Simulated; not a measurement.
## Band-structure calculation of ScTi4Sn

The run: band-structure calculation of ScTi4Sn (F-43m, 6 atoms in the cell). Method and program: DFT PBE, scalar-relativistic, plane waves, PAW, spin-polarised.

The structure was made by a generator, so it may or may not be a known phase. Figures and captions count atoms from 1; the log counts them from 0 in places.

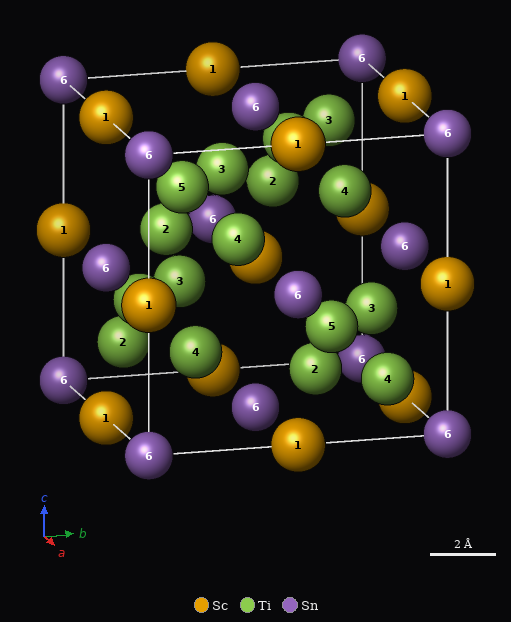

The structure (spheres-only view of the cell 4 times as large as that of the calculation, set on its symmetry axes, seen slightly off an axis; atoms are numbered from 1 in the order of the input). An atom can appear more than once, as a periodic image.

## Input
```yaml
crystal:
  lattice:
    - [0.0, 4.8172081569, 4.8172081569]
    - [4.8172081569, 0.0, 4.8172081569]
    - [4.8172081569, 4.8172081569, 0.0]
  atoms:
    - { symbol: Sc, position: [0.5, 0.5, 0.5] }
    - { symbol: Ti, position: [0.843775546, 0.843775546, 0.4686733619], spin: 0.93 }
    - { symbol: Ti, position: [0.843775546, 0.4686733619, 0.843775546], spin: 0.93 }
    - { symbol: Ti, position: [0.4686733619, 0.843775546, 0.843775546], spin: 0.93 }
    - { symbol: Ti, position: [0.843775546, 0.843775546, 0.843775546], spin: 0.93 }
    - { symbol: Sn, position: [0.0, 0.0, 0.0] }
basis:
  ecutwfc: 420
kpoints:
  mp_grid: { grid: [8, 8, 8] }
  band_path:
    path:
      - [[0.0, 0.0, 0.0], [-0.5, -0.5, 0.0], [-0.375, -0.375, 0.25]]
      - [[-0.375, 0.0, 0.375], [0.0, 0.0, 0.0], [0.0, 0.0, 0.5], [-0.5, -0.25, 0.25], [-0.5, -0.5, 0.0]]
    npoints: 14
hamiltonian:
  xc: pbe
scf:
  occupations: { method: gaussian, width: 0.1 }
  n_extra_bands: 15
output:
  forces: true
  stress: true
  eigenvalues: true
  populations: true
  dos: { projected: true, de: 0.02, nscf_kmesh: { grid: [10, 10, 10] } }
  bader: true
  write_density: true
  write_potential: true
  elf: true
  volumetric_format: npy
magnetization:
  spin_polarized: true
checkpoint:
  read: start.run
  write: ck
  compress: false
  write_wavefunctions: false
  write_every: 100000
```

Launched with:
```bash
dft run input.yaml --threads 1 --pin off --max-ram 2560MiB --backend cpu --events-out ev --progress --plain --runs-dir out
```

## The program's output
```
Warning: checkpoint.read: spin seed differs: saved 049bf5f43afa…, current dc6426c46cfa…; the loaded state replaces the seed-built initial guess (but the starting_ns of a DFT+U solve that opens without the state's occupation matrices), so the run may converge into the producing seed's basin, or, where the symmetry group that follows from this deck's starting moments and starting_ns does not hold the saved magnetisation, lose that magnetisation at its first build. Where atoms have moved since the state was saved, this difference can also decide whether moments are moved with them. A self-consistent run of this deck without the state starts from its starting moments and, under a DFT+U term, its starting_ns
scf.n_extra_bands = 15 over 37 filled bands (N_el = 73.0): the run solves 52 bands
Engine: dft, x86_64-unknown-linux-gnu
Pseudopotentials: kind: paw
Pseudopotential: Sc, paw, valence charge 11, recommended cutoff 420 eV (normal), Sc.paw
Pseudopotential: Ti, paw, valence charge 12, recommended cutoff 420 eV (normal), Ti.paw
Pseudopotential: Sn, paw, valence charge 14, recommended cutoff 420 eV (normal), Sn.paw
Functional definition: PBE
  parameter kappa = 0.804
  parameter beta = 0.06672455060314922
  exchange = pbe_x(kappa = kappa, mu = beta*pi^2/3)
  correlation = pbe_c(beta = beta)
Crystal: 6 atoms, lattice volume = 223.571 Å³
Basis set: ecut = 420 eV, 4381 PW (Γ), exchange–correlation on 96×96×96 points (8 copies of the dense FFT grid, shifted against one another)
Bands: 52, of which v1, the nominal top of the filled ones, is band 37 counted from 1 (36 counted from 0)
Symmetry: 24 space group operations
Space group: F-43m (ITA 216), of the structure as read, at distance tolerance 6.1e-5 Å
Magnetic group: BNS 216.74 (UNI 1576), of the structure as read, at distance tolerance 6.1e-5 Å
k-points: 29 of 512 (time reversal used)
Non-local potential: Sc, projectors of the file, l = 0: 3, l = 1: 2, l = 2: 3, l = 3: 1
Non-local potential: Ti, projectors of the file, l = 0: 3, l = 1: 2, l = 2: 3, l = 3: 1
Non-local potential: Sn, projectors of the file, l = 0: 2, l = 1: 2, l = 2: 2, l = 3: 2
PAW form: soft (Blöchl's): semilocal exchange-correlation on the pseudo side does not see the compensation charge
PAW one-centre angular grid: Sc, 590 points (default); XC on 64 Gauss nodes
PAW one-centre angular grid: Ti, 590 points (default); XC on 64 Gauss nodes
PAW one-centre angular grid: Sn, 590 points (default); XC on 64 Gauss nodes
Initial density: read from a saved state, or passed on in memory by an earlier SCF of this step, an earlier step, the calling program or the single point that the run made first
Stability of the state it starts from, as read at its close in the collinear treatment: not read negative (Ritz values of 1 − χ₀K, real part plus size of imaginary part, from 0.55 to 1.0, by its mixing steps under the symmetry group of the SCF that read it); its run was given moments
Starting moments: Σ|m| = 3.72 μB on 4 of 6 sites; this step starts from the density that it was given
Initial wavefunctions: pseudopotential atomic-orbital guess
Functional: x = pbe(κ = 0.804, μ = 0.2195149727645171), c = pbe(β = 0.06672455060314922)
iter 1 solved again at ethr=5.40e-7 eV; its pass at ethr=3.10e-3 eV (dr2=3.94e-4 eV) is discarded
SCF iter   1: F=—  HF=-18150.153655 eV  |F-HF|=—  |Δ(HF+E_count)|=         —  Δρ=4.68e-7 (↑4.68e-7 ↓4.61e-7)  dr2=1.68e-9  dr2_m=1.34e-10  M=5.132 μB ∫|m|=5.235 μB  β_m=0.30  ethr=5.40e-7  ⟨swp⟩=3.3  Hψ=19729  notcnv=0
eigensolver tolerance schedule: the retry pair's looser diagonalisation over-reported the residual by 235104.86 of it (diagonalisation noise at an unbounded share of the residual, at the tolerance the schedule requests for it); recorded, not acted on — ethr = c·dr2/N_el stays at c = 1.0e-1
preconditioner: auto → Kerker (q_TF=auto, 2.264 Å⁻¹)  [metal: Δε(μ)=0.073 eV  Ē_g=2.934 eV  σ=0.100 eV  W_gap=0.39  n_scr=58 (ndim 8)  ℏωp=11.9 eV  f_vac=0.134  D(μ)=3.02/eV (n_scr^D=14)]
spin=Collinear: Kerker preconditioning applied to the charge; magnetization (m = ρ↑ − ρ↓) channel mixes plain (no charge-response kernel on spin).
SCF iter   2: F=—  HF=-18150.153554 eV  |F-HF|=—  |Δ(HF+E_count)|=   1.01e-4  Δρ=2.70e-7 (↑2.70e-7 ↓2.37e-7)  dr2=1.32e-9  dr2_m=4.55e-12  M=5.132 μB ∫|m|=5.235 μB  β_m=0.25  ethr=2.30e-12  ⟨swp⟩=13.8  Hψ=18524  notcnv=0
SCF iter   3: F=-18150.153554 eV  HF=-18150.153554 eV  |F-HF|=7.28e-11  |Δ(HF+E_count)|=  5.82e-11  Δρ=1.07e-7 (↑1.07e-7 ↓1.03e-7)  dr2=1.17e-10  dr2_m=3.28e-12  M=5.132 μB ∫|m|=5.235 μB  ethr=1.81e-12  ⟨swp⟩=5.0  Hψ=11564  notcnv=0
SCF 1 converged in 3 iterations: F = -18150.153554 eV  dr2 = 1.17e-10
  greatest PAW one-centre occupation: 0.999 electrons in one spin orbital (limit 2), on the Ti atom at site 3 (counted from 0), in its partial waves of l = 0
NSCF: frozen V_eff on 86 k-points
NSCF: frozen V_eff on 47 k-points
SCF converged after 3 iterations
Magnetization: 5.1321 μB (39.0661 up, 33.9339 down)
Absolute magnetization: 5.2410 μB (∫|ρ↑−ρ↓|, with the PAW one-centre terms)
Spin contamination: 0.0755 ħ² per cell (⟨S²⟩ above its minimum at these occupations)
Per-site moments (μB) at R_I (Å): [(0.09665344813047397, 1.6240504538120961), (0.8472566355139826, 1.0541052022973583), (0.8472566355139834, 1.0541052022973583), (0.8472566355139832, 1.0541052022973583), (0.8472566355139834, 1.0541052022973583), (-0.007485537092836182, 1.0753726934566763)]
Free energy (F): -18150.153554 eV
Harris-Foulkes:  -18150.153554 eV  (|F-HF|=7.28e-11)
Internal energy: -18150.138472 eV  (E = F + TS)
E sigma→0 (E₀):  -18150.146013 eV
Entropy (-TS):   -0.015081 eV (-2.514 meV/atom)
Fermi energy:    4.812480 eV
--- Per-component energies (eV) ---
  E_band       = -1413.545301
  E_kinetic    = 1532.103560
  E_local      = -9159.192591  (includes V_loc(G=0)·N_el)
  E_nonlocal   = 93.691470
  E_hartree    = 3991.996212
  E_xc         = -868.581077
  E_vxc        = -701.800376  (∫ρ·V_xc dr)
  E_paw        = -9286.958110  (= ΣΔE_a)
  E_vpaw       = -1162.341247  (= ΣTr[D̂ρ^β])
  E_aug_tail   = 0.000516  (compensation charges beyond the density's cutoff)
  E_ewald      = -4453.198452
  E_smearing   = -0.015081  (= −TS)
  E_closure    = 0.000000  (closes the sum)
  Σ components = -18150.153554   (vs F -18150.153554, Δ=0.00e0)
--- Forces (eV/Å), atoms counted from 1 ---
  atom   1  Sc     0.00000000    -0.00000000     0.00000000
  atom   2  Ti    -0.00011299    -0.00011299     0.00011299
  atom   3  Ti    -0.00011299     0.00011299    -0.00011299
  atom   4  Ti     0.00011299    -0.00011299    -0.00011299
  atom   5  Ti     0.00011299     0.00011299     0.00011299
  atom   6  Sn     0.00000000     0.00000000     0.00000000
  max |Σ_I F_I| component: 3.41e-17 eV/Å
--- Stress (GPa, compression-positive) ---
        0.002142      -0.000000       0.000000
        0.000000       0.002142      -0.000000
        0.000000      -0.000000       0.002142
  P = ⅓ Tr σ = 0.0021 GPa (0.021 kbar)
--- Band table (eV; the first three rows and the last of 58) ---
  k-point 0 ↑: bands = ["-52.2250", "-52.0545", "-52.0545", "-52.0545", "-46.4564", "-28.9075", "-28.6549", "-28.6549", "-28.6549", "-28.5724", "-28.5724", "-28.2696", "-28.2696", "-28.2696", "-28.0484", "-28.0484", "-28.0484", "-25.0079", "-25.0079", "-25.0079", "-15.8980", "-15.8980", "-15.8980", "-15.8560", "-15.8560", "-2.5515", "2.1331", "2.7485", "2.7485", "2.7485", "3.6969", "4.1732", "4.1732", "4.1732", "4.2592", "4.2592", "4.4775", "4.4775", "4.4775", "5.2070", "5.2070", "5.7249", "5.7249", "5.7249", "6.4372", "6.4372", "6.6501", "6.6501", "6.6501", "7.0861", "7.0861", "7.0861"]
  k-point 1 ↑: bands = ["-52.2250", "-52.0545", "-52.0545", "-52.0545", "-46.4564", "-28.9070", "-28.6548", "-28.6548", "-28.6548", "-28.5722", "-28.5722", "-28.2698", "-28.2698", "-28.2696", "-28.0489", "-28.0484", "-28.0484", "-25.0079", "-25.0079", "-25.0079", "-15.8983", "-15.8981", "-15.8981", "-15.8560", "-15.8560", "-2.5232", "2.0752", "2.7402", "2.7697", "2.7697", "3.7028", "4.1467", "4.1642", "4.1642", "4.2791", "4.2791", "4.4443", "4.4983", "4.4983", "5.1940", "5.1940", "5.6695", "5.6695", "5.7481", "6.3935", "6.3935", "6.6418", "6.6418", "6.6468", "6.6615", "6.8700", "6.8700"]
  k-point 2 ↑: bands = ["-52.2249", "-52.0546", "-52.0545", "-52.0545", "-46.4564", "-28.9060", "-28.6547", "-28.6544", "-28.6544", "-28.5720", "-28.5720", "-28.2703", "-28.2703", "-28.2696", "-28.0503", "-28.0486", "-28.0486", "-25.0079", "-25.0079", "-25.0079", "-15.8990", "-15.8981", "-15.8981", "-15.8560", "-15.8560", "-2.4517", "1.8973", "2.8002", "2.8241", "2.8241", "3.6971", "4.0429", "4.1249", "4.1249", "4.3443", "4.3443", "4.3558", "4.5576", "4.5576", "5.1683", "5.1683", "5.5395", "5.5395", "5.7987", "6.2271", "6.2271", "6.2922", "6.6069", "6.6069", "6.6389", "6.6682", "6.6682"]
  k-point 28 ↓: bands = ["-51.3921", "-51.2240", "-51.2237", "-51.2237", "-46.3741", "-28.2068", "-27.7835", "-27.7827", "-27.7817", "-27.6485", "-27.6478", "-27.3676", "-27.3675", "-27.3671", "-27.3191", "-27.3165", "-27.3160", "-24.9236", "-24.9236", "-24.9236", "-15.9029", "-15.9009", "-15.9008", "-15.8552", "-15.8551", "-2.2290", "2.0552", "2.9320", "3.1430", "3.9598", "3.9784", "4.2822", "4.2929", "4.9076", "4.9781", "5.0235", "5.4461", "5.5141", "5.6415", "5.7180", "5.8328", "5.8604", "6.0663", "6.0883", "6.1463", "6.2825", "6.3737", "7.0976", "7.1066", "7.2010", "7.2984", "7.3104"]
--- Löwdin populations: 6 sites ---
  site symbol       q [e]    m [muB]
     0     Sc     10.4359     0.1616
     1     Ti     11.7015     1.2217
     2     Ti     11.7015     1.2217
     3     Ti     11.7015     1.2217
     4     Ti     11.7015     1.2217
     5     Sn     15.1311    -0.0063
  spilling = 0.008592 (of n_electrons = 73.000000)
--- Bader charges: 6 sites ---
  site symbol  charge [e]  shift [e] shared [e]    m [muB]
     0     Sc      0.9902     0.0000     0.9707     0.1377
     1     Ti      0.1246     0.0005     0.1176     1.2170
     2     Ti      0.1246     0.0005     0.1176     1.2170
     3     Ti      0.1246     0.0005     0.1176     1.2170
     4     Ti      0.1247     0.0005     0.1176     1.2170
     5     Sn     -1.4411     0.0018    -1.4411     0.1265
  maxima off the nuclei: 1, with 0.0476 electrons
  on the straight line to a nucleus their density falls by 7.8e-4 of itself; PAW files or a low cutoff
  can make one that falls by little (a run on other files and one at a higher cutoff tell): if they did, read the shared
  charge, to which what the maxima have on the atom's side is counted
  estimated error of the sums over rays = 4.4e-4 e
```

## File bader_charges.tsv
```
# site	symbol	x_ang	y_ang	z_ang	partial_charge_e	electrons	volume_ang3	relative_density_drop	shared_charge_e	partial_wave_shift_e	spin_moment_mub
# quadrature_error_electrons = 4.4e-4
0	Sc	4.8172	4.8172	4.8172	0.99018	20.00982	34.35	-	0.97067	0.00000	0.13771
1	Ti	6.3223	6.3223	8.1293	0.12464	21.87536	30.84	-	0.11761	0.00046	1.21705
2	Ti	6.3223	8.1293	6.3223	0.12464	21.87536	30.84	-	0.11761	0.00046	1.21705
3	Ti	8.1293	6.3223	6.3223	0.12464	21.87536	30.84	-	0.11761	0.00046	1.21705
4	Ti	8.1293	8.1293	8.1293	0.12466	21.87534	30.84	-	0.11762	0.00046	1.21705
5	Sn	0.0000	0.0000	0.0000	-1.44111	51.44111	56.22	-	-1.44111	0.00185	0.12653
-	-	7.2258	7.2258	7.2258	-0.04764	0.04764	0.40	7.77e-4	-	-	-0.00030
```

## File populations.tsv
```
# site	symbol	l	j	q_up	q_dn
# orbitals = lowdin
# n_electrons = 73.000000
# spilling = 0.008592
0	Sc	0_3S	-	0.997976	0.997815
0	Sc	0_4S	-	0.502582	0.529955
0	Sc	1_3P	-	2.999328	2.999067
0	Sc	2_3D	-	0.798862	0.610307
1	Ti	0_3S	-	0.961597	0.961100
1	Ti	0_4S	-	0.470185	0.391589
1	Ti	1_3P	-	2.992697	2.989648
1	Ti	2_3D	-	2.037109	0.897537
2	Ti	0_3S	-	0.961597	0.961100
2	Ti	0_4S	-	0.470185	0.391589
2	Ti	1_3P	-	2.992697	2.989648
2	Ti	2_3D	-	2.037109	0.897537
3	Ti	0_3S	-	0.961597	0.961100
3	Ti	0_4S	-	0.470185	0.391589
3	Ti	1_3P	-	2.992697	2.989648
3	Ti	2_3D	-	2.037109	0.897537
4	Ti	0_3S	-	0.961597	0.961100
4	Ti	0_4S	-	0.470185	0.391589
4	Ti	1_3P	-	2.992697	2.989648
4	Ti	2_3D	-	2.037109	0.897537
5	Sn	0_5S	-	0.805140	0.802670
5	Sn	1_5P	-	1.765380	1.775525
5	Sn	2_4D	-	4.991874	4.990476
```

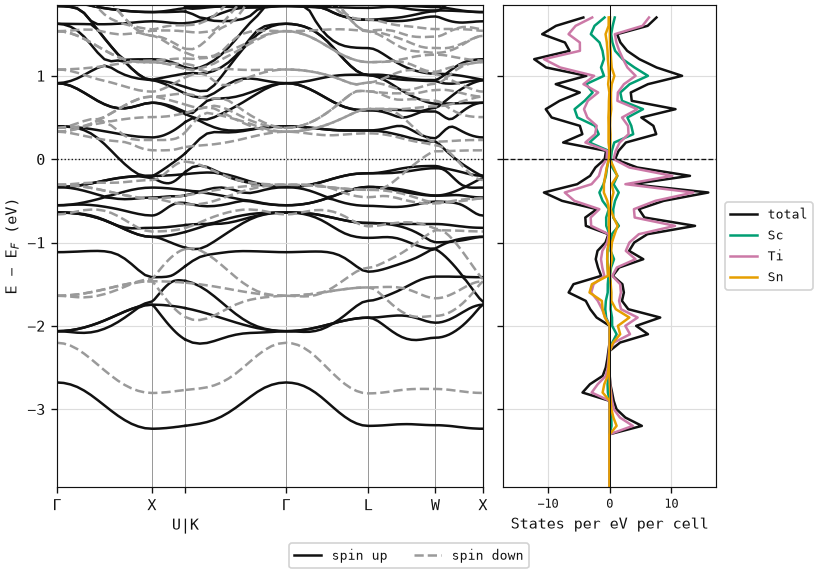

Band structure along Γ–X–U|K–Γ–L–W–X and density of states (projected on Löwdin-orthogonalised atomic shells), with energies from the Fermi level. Bands cross the Fermi level: a metal at this level of theory.

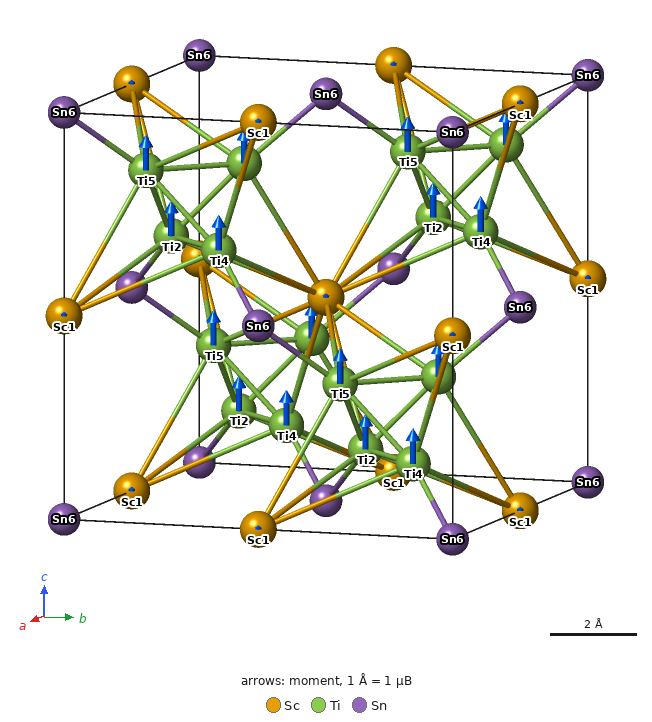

Magnetic moments of the sites as blue arrows (ball-and-stick view of the cell 4 times as large as that of the calculation, set on its symmetry axes, seen slightly off an axis; atoms are numbered from 1 in the order of the input); small moments hardly show. The run is collinear, so the axis drawn is arbitrary. Site moments: all 4 Ti atoms (0.85 μB); Sc1 (0.10 μB). They are counted near the atoms and needn't add up to the moment of the cell.

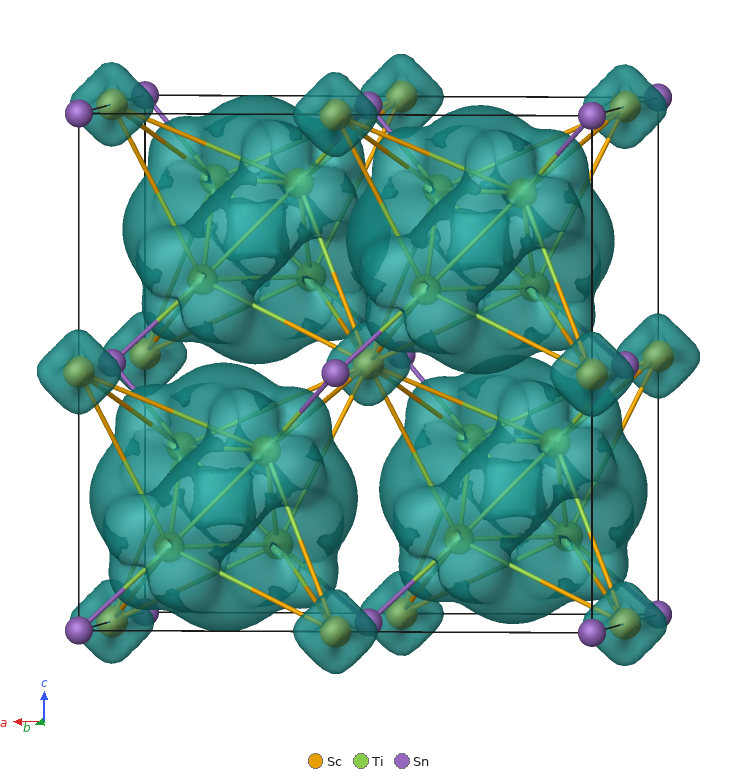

Isosurface of the magnetisation density (up minus down) at +0.02 e/Å³ (teal), seen at an oblique angle. Sticks mark near contacts. The outline is the cell set on symmetry axes. The cell of the calculation (6 atoms) carries 5.1 μB net. Core electrons are frozen (PAW), so the fields are smoothed inside the atomic spheres.

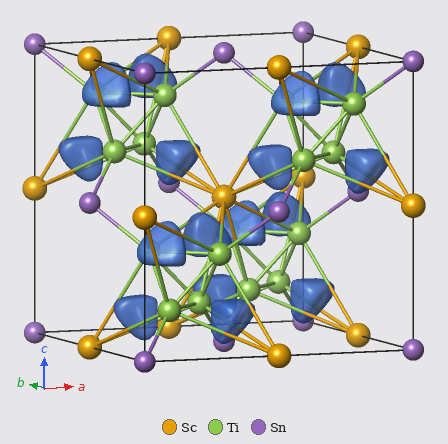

Isosurface of the electron localisation function at 0.7 (blue), seen slightly off an axis. Core shells and regions of very low density are left out. Sticks mark near contacts. The outline is the cell set on symmetry axes. Values along the shortest contacts: Ti–Ti (2.56 Å): the ELF is about 0.25 at the midpoint; no shared electron pair. Ti–Sn (2.61 Å): the ELF is about 0.35 at the midpoint (no shared electron pair).

## Key numbers

| quantity | value |
| --- | --- |
| outcome | converged |
| space group (tolerance 0.01 Å) | F-43m (216) |
| electrons treated | 73 |
| free energy | −18150.1536 eV |
| Fermi energy | 4.812 eV |
| gap on the k-point mesh | none (metallic) |
| net moment of the cell | 5.13 μB |
| integrated absolute moment | 5.24 μB |
| pressure | 0.00 GPa |
| largest force (length of the vector) | under 0.001 eV/Å |
| hardware | 1 thread of Intel Xeon @ 2.50GHz (Skylake/Cascade Lake), 12 GiB of memory available, shared host |
| wall time | 4.9 min |
| peak memory | 1.2 GiB |

The program warns: the state was not tested for a lower one.
